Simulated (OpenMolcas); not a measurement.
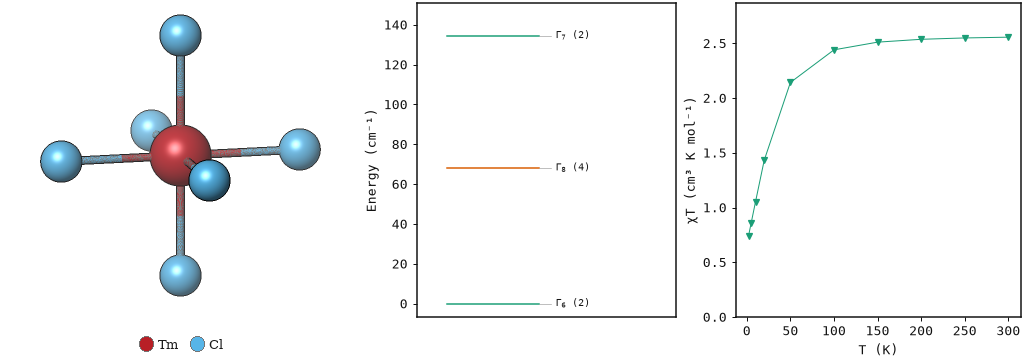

Tm²⁺ (4f¹³) as a dopant in NaCl, a cluster with its 6 nearest Cl⁻ at 2.820 Å (octahedron) embedded in model potentials and point charges; the geometry was set, not optimised, and its levels and susceptibility. Labels give the representation in O, Td, D4 or D3 as the site allows (double group for half-integer spin) where it could be assigned and, in brackets, the degeneracy; spin-free states, where drawn, share the zero of the spin-orbit levels. The calculation used state-averaged CASSCF, active space 13 electrons in the shell 4f, basis ANO-RCC-VDZP on all atoms, DKH2 scalar Hamiltonian, spin-orbit coupling by RASSI with atomic mean-field integrals (OpenMolcas). Powder susceptibility by Van Vleck's formula.

Q: Describe the ground state and the low levels.

A: The ground level is Γ₆, a Kramers doublet, 100 % from states of spin multiplicity 2. Its principal g values are 2.66, 2.66 and 2.66, isotropic. The next level lies at 68 cm⁻¹ (Γ₈). The lowest J multiplet spreads over 135 cm⁻¹. χT is 0.742 cm³ K mol⁻¹ at 2 K and 2.56 at 300 K, an effective moment of 4.52 μB. The active orbitals hold 100 % metal character (Löwdin), and the Mulliken charge of the metal is +1.49.

Caveat: the geometry is set by hand, with no relaxation and no charge compensation.

Cost: the OpenMolcas run behind this (19 atoms in its input) needed 32 s (wall time) on one thread of Arm Neoverse V1. Launch command: `OMP_NUM_THREADS=1 MOLCAS_MEM=2457 MOLCAS_PROJECT=a pymolcas a.inp > a.log`. The host was shared, so the time is rough.
